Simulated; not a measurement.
# N2 and CO on Al(111), hcp start, 2x2 cell: work function, bands and core levels

What would XPS and UPS show for N2 and CO on Al(111), hcp start, 2x2 cell?

Program: an electronic-structure code. Level of theory: DFT, PBE, plane-wave PAW, default files, scalar-relativistic. Results are calculated unless marked as measured.

## (1) Set-up

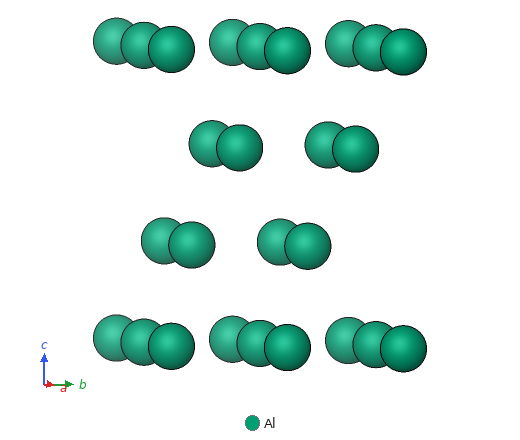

Start, viewed from the side, with the c axis up; aluminium teal. 2×2×1 cells are drawn. Some periodic images of atoms are drawn too.

The cell holds 4 atoms: 4 Al. Cell: a = 2.857 Å, b = 2.857 Å, c = 21.997 Å, α = 90.0°, β = 90.0°, γ = 60.0°. It derives from Al. Vacuum lies along c.

Structure file:

```cif
data_structure
_symmetry_space_group_name_H-M 'P 1'
_symmetry_Int_Tables_number 1
_cell_length_a 2.8567
_cell_length_b 2.8567
_cell_length_c 21.9975
_cell_angle_alpha 90.000
_cell_angle_beta 90.000
_cell_angle_gamma 60.000
_cell_volume 155.47
loop_
_atom_site_label
_atom_site_type_symbol
_atom_site_fract_x
_atom_site_fract_y
_atom_site_fract_z
_atom_site_occupancy
Al1 Al 0.00000 0.00000 0.65905 1
Al2 Al 0.66667 0.66667 0.55302 1
Al3 Al 0.33333 0.33333 0.44698 1
Al4 Al 0.00000 0.00000 0.34095 1
```

## (2) The clean face

The clean face is the reference for what the added atoms change.

input.yaml reads:

```yaml
crystal:
  lattice:
    - [2.856711396, 0.0, 0.0]
    - [1.428355698, 2.4739846402, 0.0]
    - [0.0, 0.0, 21.9974852626]
  atoms:
    - { symbol: Al, position: [0.0, 0.0, 0.659051937] }
    - { symbol: Al, position: [0.666666667, 0.666666667, 0.553017312] }
    - { symbol: Al, position: [0.333333333, 0.333333333, 0.446982688] }
    - { symbol: Al, position: [0.0, 0.0, 0.340948063] }
kpoints:
  mp_grid: { grid: [18, 18, 1] }
scf:
  occupations: { method: fermi_dirac, width: 0.05 }
  n_extra_bands: 12
hamiltonian:
  xc: pbe
  pseudopotentials: { kind: paw }
output:
  forces: true
  write_potential: true
  volumetric_format: []
  dos:
    projected: true
    de: 0.05
    e_range: [-30, 12]
    method: { smearing: { sigma: 0.1, scheme: gaussian } }
efield:
  axis: 3
  dipole_correction: true
relax:
  f_tol: 0.03
  max_steps: 50
  constraints: [{ sites: [2, 3] }]
```

Command:

```console
$ dft run input.yaml --threads 4 --pin off --max-ram 12288MiB --backend cpu --events-out ev --progress --plain --runs-dir out
```

Numbers of over 12 decimals in the logs are rounded to 6 here.

The log of the run:

```text
scf.n_extra_bands = 12 over 6 filled bands (N_el = 12.0): the run solves 18 bands
Engine: dft, aarch64-unknown-linux-gnu
Pseudopotentials: kind: paw
Pseudopotential: Al, paw, valence charge 3, recommended cutoff 420 eV (normal), Al.paw
Functional definition: PBE
  parameter kappa = 0.804
  parameter beta = 0.066725
  exchange = pbe_x(kappa = kappa, mu = beta*pi^2/3)
  correlation = pbe_c(beta = beta)
Crystal: 4 atoms, lattice volume = 155.466 Å³
Basis set: ecut = 420 eV, 3061 PW (Γ), exchange–correlation on 40×40×300 points (8 copies of the dense FFT grid, shifted against one another)
Bands: 18, of which v1, the nominal top of the filled ones, is band 6 counted from 1 (5 counted from 0)
Symmetry: 6 space group operations
k-points: 37 of 324 (time reversal used)
Non-local potential: Al, projectors of the file, l = 0: 2, l = 1: 2, l = 2: 1
PAW form: soft (Blöchl's): semilocal exchange-correlation on the pseudo side does not see the compensation charge
PAW one-centre angular grid: Al, 110 points (default); XC on 64 Gauss nodes
Initial density: superposition of atomic densities (neutral atoms: chi_scale 0, normalization atom), corrected by the library's trained network
Initial wavefunctions: pseudopotential atomic-orbital guess
Functional: x = pbe(κ = 0.804, μ = 0.219515), c = pbe(β = 0.066725)
SCF iter   1: F=—  HF=-2149.258713 eV  |F-HF|=—  |Δ(HF+E_count)|=         —  Δρ=1.41e-3  dr2=3.94e-2  ethr=1.77e-3  p=0.000 e·Å  D=4.05e-14 V/Å  ΔV_dip=-0.00 eV  dr2_dipole=4.36e-8  V_vac-E_F(+/−)=3.98/3.98 eV  ⟨swp⟩=8.9  Hψ=5531  notcnv=0  defer=60
efield: sawtooth ramp at fractional position 0.9500 (placed from the atoms, in the widest stretch of the axis that holds none; the zero of the levels goes with the place), width 0.1000; the density the first Hamiltonian is built on has a dipole p = 0.000 e·Å; the dipole correction subtracts the counter field D = 4.05e-14 V/Å, which shifts the + side's vacuum level by -0.00 eV against the − side's; the planar-averaged density in the ramp window peaks in size at 1.0e-4 e/Å³
preconditioner: auto → LDOS  [metal: Δε(μ)=0.020 eV  Ē_g=9.222 eV  σ=0.050 eV  W_gap=0.10  n_scr=12 (ndim 8)  ℏωp=10.3 eV  f_vac=0.460  D(μ)=2.35/eV (n_scr^D=10)  β→1.0]
SCF iter   2: F=—  HF=-2149.256720 eV  |F-HF|=—  |Δ(HF+E_count)|=   1.99e-3  Δρ=5.84e-4  dr2=1.65e-3  ethr=3.28e-4  p=0.000 e·Å  D=3.69e-7 V/Å  ΔV_dip=-0.00 eV  dr2_dipole=3.10e-8  V_vac-E_F(+/−)=4.06/4.06 eV  ⟨swp⟩=2.3  Hψ=1138  notcnv=0  defer=152
SCF iter   3: F=—  HF=-2149.256719 eV  |F-HF|=—  |Δ(HF+E_count)|=   7.63e-7  Δρ=2.84e-4  dr2=7.99e-4  ethr=1.38e-5  p=-0.000 e·Å  D=-4.83e-7 V/Å  ΔV_dip=0.00 eV  dr2_dipole=4.70e-10  V_vac-E_F(+/−)=4.05/4.05 eV  ⟨swp⟩=2.7  Hψ=806  notcnv=0  defer=154
iter 4 did not close the SCF: its close was put off for the readings that it lacked (scf_convergence_deferred on its scf_iter line)
SCF iter   4: F=-2149.256638 eV  HF=-2149.256644 eV  |F-HF|=6.16e-6  |Δ(HF+E_count)|=   7.53e-5  Δρ=4.38e-5  dr2=1.20e-5  ethr=6.66e-6  p=0.000 e·Å  D=5.13e-8 V/Å  ΔV_dip=-0.00 eV  dr2_dipole=4.01e-11  V_vac-E_F(+/−)=4.05/4.05 eV  ⟨swp⟩=2.0  Hψ=650  notcnv=0  defer=154
iter 5 did not close the SCF: its close was put off for the readings that it lacked (scf_convergence_deferred on its scf_iter line)
SCF iter   5: F=-2149.256645 eV  HF=-2149.256645 eV  |F-HF|=1.73e-7  |Δ(HF+E_count)|=   9.80e-7  Δρ=9.72e-6  dr2=3.26e-7  ethr=1.00e-7  p=0.000 e·Å  D=7.69e-8 V/Å  ΔV_dip=-0.00 eV  dr2_dipole=1.19e-11  V_vac-E_F(+/−)=4.05/4.05 eV  ⟨swp⟩=2.3  Hψ=844  notcnv=0  defer=154
SCF iter   6: F=-2149.256645 eV  HF=-2149.256645 eV  |F-HF|=1.17e-8  |Δ(HF+E_count)|=   2.90e-7  Δρ=2.22e-6  dr2=4.27e-8  ethr=2.71e-9  p=0.000 e·Å  D=3.57e-8 V/Å  ΔV_dip=-0.00 eV  dr2_dipole=2.31e-13  V_vac-E_F(+/−)=4.05/4.05 eV  ⟨swp⟩=13.1  Hψ=4827  notcnv=0
SCF 1 converged in 6 iterations: F = -2149.256645 eV  dr2 = 4.27e-8
  greatest PAW one-centre occupation: 0.464 electrons in one spin orbital (limit 2), on the Al atom at site 3 (counted from 0), in its partial waves of l = 0
relax step   1: F+E_penalty+E_count = -2149.25664547 eV  Δ(F+E_penalty+E_count) = +0.000e0 eV  max|allowed force component| = 1.258e-1 eV/Å  Δτ_max = 0.0000 Å  (6 SCF iters, dr2 threshold 2.25e-5 eV, accepted)
Initial density: handed on by an earlier stage of this run
Initial wavefunctions: those handed on with the density
iter 1 solved again at ethr=1.70e-4 eV; its pass at ethr=3.10e-3 eV (dr2=2.04e-2 eV) is discarded
SCF iter   1: F=—  HF=-2149.260152 eV  |F-HF|=—  |Δ(HF+E_count)|=         —  Δρ=9.79e-4  dr2=2.04e-2  ethr=1.70e-4  p=0.000 e·Å  D=3.54e-8 V/Å  ΔV_dip=-0.00 eV  dr2_dipole=3.78e-3  V_vac-E_F(+/−)=4.04/4.04 eV  ⟨swp⟩=1.9  Hψ=2783  notcnv=0  defer=170
efield: sawtooth ramp at fractional position 0.9500 (handed on by an earlier solve), width 0.1000; the density the first Hamiltonian is built on has a dipole p = 0.000 e·Å; the dipole correction subtracts the counter field D = 3.54e-8 V/Å, which shifts the + side's vacuum level by -0.00 eV against the − side's; the planar-averaged density in the ramp window peaks in size at 3.2e-6 e/Å³
preconditioner: auto → LDOS  [metal: Δε(μ)=0.019 eV  Ē_g=9.219 eV  σ=0.050 eV  W_gap=0.10  n_scr=12 (ndim 8)  ℏωp=10.3 eV  f_vac=0.459  D(μ)=2.31/eV (n_scr^D=10)  β→1.0]
SCF iter   2: F=—  HF=-2149.258723 eV  |F-HF|=—  |Δ(HF+E_count)|=   1.43e-3  Δρ=5.60e-4  dr2=2.00e-3  ethr=1.70e-4  p=-0.000 e·Å  D=-6.16e-5 V/Å  ΔV_dip=0.00 eV  dr2_dipole=4.09e-4  V_vac-E_F(+/−)=4.03/4.03 eV  ⟨swp⟩=2.0  Hψ=657  notcnv=0  defer=170
SCF iter   3: F=—  HF=-2149.258476 eV  |F-HF|=—  |Δ(HF+E_count)|=   2.47e-4  Δρ=2.33e-4  dr2=6.11e-4  ethr=1.67e-5  p=0.000 e·Å  D=1.44e-4 V/Å  ΔV_dip=-0.00 eV  dr2_dipole=5.71e-5  V_vac-E_F(+/−)=4.03/4.03 eV  ⟨swp⟩=2.2  Hψ=835  notcnv=0  defer=170
SCF iter   4: F=—  HF=-2149.258431 eV  |F-HF|=—  |Δ(HF+E_count)|=   4.47e-5  Δρ=2.18e-5  dr2=2.16e-6  ethr=5.09e-6  p=0.000 e·Å  D=1.96e-4 V/Å  ΔV_dip=-0.00 eV  dr2_dipole=7.74e-7  V_vac-E_F(+/−)=4.02/4.03 eV  ⟨swp⟩=1.7  Hψ=652  notcnv=0  defer=170
SCF iter   5: F=-2149.258434 eV  HF=-2149.258434 eV  |F-HF|=2.43e-7  |Δ(HF+E_count)|=   3.20e-6  Δρ=8.48e-6  dr2=4.65e-7  ethr=8.25e-9  p=0.000 e·Å  D=2.20e-4 V/Å  ΔV_dip=-0.00 eV  dr2_dipole=3.25e-9  V_vac-E_F(+/−)=4.02/4.03 eV  ⟨swp⟩=16.1  Hψ=4941  notcnv=0
SCF 2 converged in 5 iterations: F = -2149.258434 eV  dr2 = 4.65e-7
  greatest PAW one-centre occupation: 0.464 electrons in one spin orbital (limit 2), on the Al atom at site 0 (counted from 0), in its partial waves of l = 0
relax step   2: F+E_penalty+E_count = -2149.25843415 eV  Δ(F+E_penalty+E_count) = -1.789e-3 eV  max|allowed force component| = 3.864e-2 eV/Å  Δτ_max = 0.0430 Å  (5 SCF iters, dr2 threshold 9.90e-7 eV, accepted)
SCF iter   1: F=—  HF=-2149.258630 eV  |F-HF|=—  |Δ(HF+E_count)|=         —  Δρ=1.96e-4  dr2=6.71e-4  ethr=3.98e-5  p=0.000 e·Å  D=2.20e-4 V/Å  ΔV_dip=-0.00 eV  dr2_dipole=1.14e-4  V_vac-E_F(+/−)=4.03/4.03 eV  ⟨swp⟩=2.6  Hψ=1719  notcnv=0  defer=166
efield: sawtooth ramp at fractional position 0.9500 (handed on by an earlier solve), width 0.1000; the density the first Hamiltonian is built on has a dipole p = 0.000 e·Å; the dipole correction subtracts the counter field D = 2.20e-4 V/Å, which shifts the + side's vacuum level by -0.00 eV against the − side's; the planar-averaged density in the ramp window peaks in size at 3.0e-6 e/Å³
preconditioner: auto → LDOS  [metal: Δε(μ)=0.036 eV  Ē_g=9.212 eV  σ=0.050 eV  W_gap=0.17  n_scr=12 (ndim 8)  ℏωp=10.3 eV  f_vac=0.460  D(μ)=2.30/eV (n_scr^D=10)  β→1.0]
SCF iter   2: F=—  HF=-2149.258555 eV  |F-HF|=—  |Δ(HF+E_count)|=   7.51e-5  Δρ=1.40e-4  dr2=1.00e-4  ethr=5.59e-6  p=0.000 e·Å  D=2.48e-4 V/Å  ΔV_dip=-0.01 eV  dr2_dipole=1.07e-5  V_vac-E_F(+/−)=4.02/4.03 eV  ⟨swp⟩=1.4  Hψ=1001  notcnv=0  defer=166
SCF iter   3: F=—  HF=-2149.258548 eV  |F-HF|=—  |Δ(HF+E_count)|=   6.99e-6  Δρ=2.71e-5  dr2=1.23e-5  ethr=8.37e-7  p=0.000 e·Å  D=1.56e-4 V/Å  ΔV_dip=-0.00 eV  dr2_dipole=3.28e-6  V_vac-E_F(+/−)=4.02/4.03 eV  ⟨swp⟩=2.5  Hψ=777  notcnv=0  defer=166
SCF iter   4: F=—  HF=-2149.258574 eV  |F-HF|=—  |Δ(HF+E_count)|=   2.55e-5  Δρ=8.01e-6  dr2=1.25e-6  ethr=1.03e-7  p=0.000 e·Å  D=1.22e-4 V/Å  ΔV_dip=-0.00 eV  dr2_dipole=2.57e-7  V_vac-E_F(+/−)=4.02/4.03 eV  ⟨swp⟩=1.5  Hψ=538  notcnv=0  defer=166
SCF iter   5: F=-2149.258574 eV  HF=-2149.258574 eV  |F-HF|=5.18e-9  |Δ(HF+E_count)|=   2.66e-8  Δρ=1.91e-6  dr2=2.39e-8  ethr=8.33e-10  p=0.000 e·Å  D=1.18e-4 V/Å  ΔV_dip=-0.00 eV  dr2_dipole=6.99e-9  V_vac-E_F(+/−)=4.02/4.03 eV  ⟨swp⟩=11.8  Hψ=4067  notcnv=0
SCF 3 converged in 5 iterations: F = -2149.258574 eV  dr2 = 2.39e-8
relax step   3: F+E_penalty+E_count = -2149.25857386 eV  Δ(F+E_penalty+E_count) = -1.397e-4 eV  max|allowed force component| = 3.446e-3 eV/Å  Δτ_max = 0.0055 Å  (5 SCF iters, accepted)
NSCF: frozen V_eff on 37 k-points
the band table was solved once a step of the walk had ended and its energy, with any forces and stress, was formed, with the checks that follow a solve (5972 applications of the Hamiltonian). They found nothing against the state; the energy, forces and stress were not computed again (output.eigenvalues in the input reference)
WARN: The input density's exchange-correlation potential varies sharply where the density is thin. Do not read a vacuum level from v_tot or v_xc, or from such a field of the output density. On a cell that repeats whose density bears no net charge and no dipole along the vacuum's axis use v_es (v_loc + v_h of the components); under efield.dipole_correction with no amplitude use v_es + v_field, which holds any external [...]
SCF converged after 5 iterations
Free energy (F): -2149.258574 eV
Harris-Foulkes:  -2149.258574 eV  (|F-HF|=5.18e-9)
Internal energy: -2149.240118 eV  (E = F + TS)
E sigma→0 (E₀):  -2149.249346 eV
Entropy (-TS):   -0.018456 eV (-4.614 meV/atom)
Fermi energy:    1.109540 eV
Dipole field:    D = -0.000010 V/Å  (p = -0.000008 e·Å, saw-weighted, corrected)
Work function:   Φ+ = 4.0248 eV   Φ− = 4.0246 eV
Levels:          The Fermi level and band energies are counted from a zero that moves with the ramp; work functions are not
--- Per-component energies (eV) ---
  E_band       = -36.810086
  E_kinetic    = 87.737833
  E_local      = -2239.659421  (includes V_loc(G=0)·N_el)
  E_nonlocal   = 41.740702
  E_hartree    = 1100.516776
  E_xc         = -156.907734
  E_vxc        = -113.085475  (∫ρ·V_xc dr)
  E_paw        = -1869.248704  (= ΣΔE_a)
  E_vpaw       = -14.574711  (= ΣTr[D̂ρ^β])
  E_aug_tail   = -0.000009  (compensation charges beyond the density's cutoff)
  E_efield     = 0.000000  (sawtooth field / dipole correction)
  E_vefield    = -0.000002  (∫n·V_field dr)
  E_ewald      = 886.580439
  E_smearing   = -0.018456  (= −TS)
  E_closure    = -0.000000  (closes the sum)
  Σ components = -2149.258574   (vs F -2149.258574, Δ=0.00e0)
--- Forces (eV/Å), atoms counted from 1 ---
  atom   1  Al     0.00000000    -0.00000000     0.00344603
  atom   2  Al    -0.00000000    -0.00000000    -0.00254948
  atom   3  Al     0.00000000     0.00000000     0.02729552
  atom   4  Al     0.00000000     0.00000000    -0.02816870
  max |Σ_I F_I| component: 2.34e-5 eV/Å
--- Band table (eV; the first three rows and the last of 37) ---
  k-point 0: bands = [... 2 lower, -7.0033, -4.7404, -2.2777, 0.6417, 3.2028, 4.6949, 5.0658, 6.6550, ... 8 higher]
  k-point 1: bands = [... 2 lower, -6.9298, -4.6670, -2.2078, 0.7114, 3.2724, 4.7676, 5.1396, 6.7259, ... 8 higher]
  k-point 2: bands = [... 2 lower, -6.7096, -4.4473, -1.9983, 0.9193, 3.4787, 4.9838, 5.3596, 6.9304, ... 8 higher]
  k-point 36: bands = [... 2 lower, -1.8675, -0.9567, -0.9490, -0.8224, 0.4838, 0.4847, 1.5028, 3.0262, ... 8 higher]
--- Relaxed structure (3 steps of the walk, 3 accepted, 0 SCFs on fresh bases) ---
  F+E_penalty+E_count = -2149.25857386 eV   max|allowed force component| = 3.446e-3 eV/Å
  atoms:
    - { symbol: Al, position: [-1.1031552395602775e-18, 0, 0.657762] }
    - { symbol: Al, position: [0.666667, 0.666667, 0.551293] }
    - { symbol: Al, position: [0.333333, 0.333333, 0.446983] }
    - { symbol: Al, position: [0.0, 0.0, 0.340948] }
```

Elapsed: 7.1 s, on 4 threads of Arm Neoverse V1, shared host; peak memory 0.42 GiB; 27 s of CPU time.

Relaxation path:

```tsv
step	energy less that of the first step (eV)	largest force component (eV/Å)
1	0.0000	0.1258
2	-0.0018	0.0386
3	-0.0019	0.0034
```

The run keeps the 6 symmetry operations that it works with, so distortions that break them were not tested.

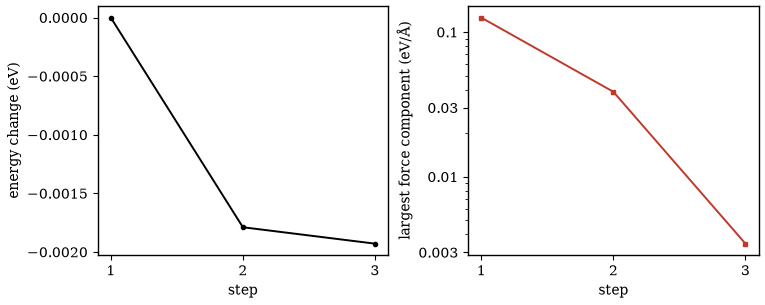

Energy and largest force along the relaxation.

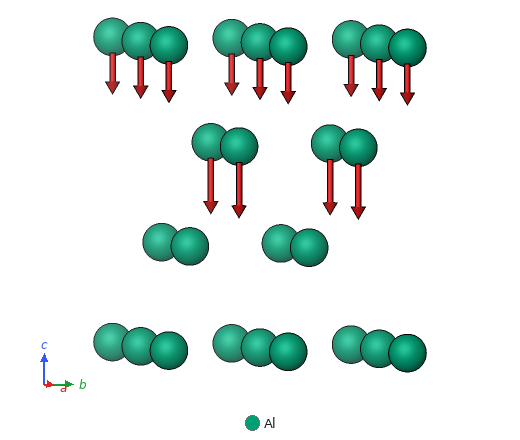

Displacements in the relaxation, exaggerated; the longest in the cell stands for 0.04 Å. 2×2×1 cells are drawn. Some periodic images of atoms are drawn too.

The atoms that moved most (Å):

```tsv
atom	dx	dy	dz	length
Al2	0.000	0.000	-0.038	0.038
Al1	0.000	0.000	-0.028	0.028
```

Final coordinates:

```cif
data_structure
_symmetry_space_group_name_H-M 'P 1'
_symmetry_Int_Tables_number 1
_cell_length_a 2.8567
_cell_length_b 2.8567
_cell_length_c 21.9975
_cell_angle_alpha 90.000
_cell_angle_beta 90.000
_cell_angle_gamma 60.000
_cell_volume 155.47
loop_
_atom_site_label
_atom_site_type_symbol
_atom_site_fract_x
_atom_site_fract_y
_atom_site_fract_z
_atom_site_occupancy
Al1 Al 0.00000 0.00000 0.65776 1
Al2 Al 0.66667 0.66667 0.55129 1
Al3 Al 0.33333 0.33333 0.44698 1
Al4 Al 0.00000 0.00000 0.34095 1
```

Numbers from this step:

```
free energy                                    : -2149.2586 eV
energy at zero smearing                        : -2149.2493 eV
smearing term TS                               : 0.01846 eV
Fermi energy                                   : 1.110 eV
symmetry operations                            : 6
zero of energy                                 : Fermi level
share of occupied states in no projected shell : 0.0161 of the occupied states in the window
DOS at the Fermi level                         : 2.296 states/eV/cell
work function, upper face                      : 4.024 eV
work function, lower face                      : 4.026 eV
```

The planar mean, electrostatic potential oscillates, so the rows of the table below give means over windows of 2 Å about each position, cut where the curve ends. Its maxima inside the range that stand out by 2 % of the span (Å: eV): 8.7: -0.522, 11.0: -0.695, 13.3: -0.506. Its minima: 7.5: -7.29, 9.8: -7.43, 12.2: -7.42, 14.5: -7.28.

From the Fermi level. The planar mean, electrostatic potential by z; means over each step:

```tsv
z (Å)	planar mean, electrostatic potential (eV)
0	4.03
2	4.03
4	4.00
6	1.37
8	-4.63
10	-5.22
12	-5.25
14	-4.67
16	1.52
18	4.00
20	4.02
```

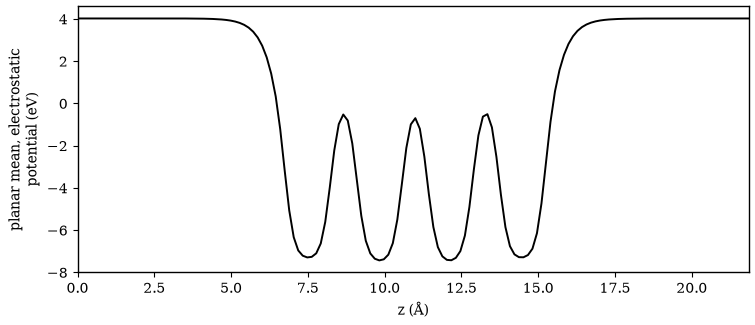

Planar mean, electrostatic potential against z.

Recipe: projected DOS times atomic cross section and asymmetry factor (linear light, 54.7° from the polarisation), occupied states only, Fermi edge at 300 K, a Lorentzian width of 0.1 eV growing by 0.03 eV per eV of binding energy, and a resolution of 0.35 eV. Each atom is damped by exp[−depth/(λ cos θ)], θ = 30° from the normal, λ from the universal curve. Curves are cut 10 eV under the photon energy, above any shell that the free atom's threshold puts out of reach, or at the lower edge of the window: 11.2 eV at 21.2 eV, 12.6 eV at 150 eV, 12.6 eV at 1486.7 eV and 12.6 eV at 9251.7 eV. Matrix elements of the solid and inelastic losses aren't modelled, nor non-dipole terms, which matter above 3 keV.

Share of each shell in the spectrum's area (%), by photon energy:

```tsv
shell	21.2 eV	150 eV	1486.7 eV	9251.7 eV
Al 3s	52.1	43.1	81.2	96.0
Al 3p	47.9	56.9	18.8	4.0
```

At the Fermi level the DOS is 2.30 states/eV a cell, and on the broadened curves Al 3p holds 60 % of the total there.

[end of part 1 of 4]

[Logs are printed without paths, hosts, clocks, repeated set-up lines and the standing remarks that a program may print on its own settings, such as how far it seeks lower states.]

[Hosts, paths, dates, database ids (printed as entryN), source tags and the programs' standing remarks are cut or masked in the printed files.]

[Maps of the electrostatic potential energy from the program leave out the sawtooth potential of an applied field or a dipole correction, so their vacuum need not be flat; work functions include it.]
